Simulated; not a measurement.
# States layer by layer in H₂S on 2H-MoS₂, hollow site

The density of states of H₂S on 2H-MoS₂, hollow site, projected onto the atoms of each layer (r²SCAN-D4, 6 × 6 k-points in the plane). Symbols along the top name the layers, the dashed line is the valence edge. The brightest or darkest 1 % of values share one colour.

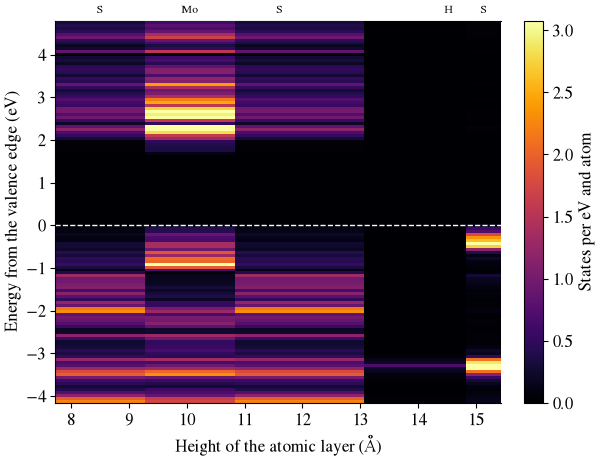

On this mesh of k-points the gap is 1.66 eV, and no layer has states in it. In the top 1 eV of the valence band the S layer at 15.1 Å has the most states per atom (1.81 per eV), in the lowest 1 eV of the conduction band the Mo layer at 10.1 Å (1.94).

Values given without a source come from calculations.

The run (SCF and DOS, r2SCAN-D4, Mo9H2S19, 30 atoms, k-mesh 6×6×1, cutoff 600 eV) took 23 min on 4 threads of Arm Neoverse V1, shared host.
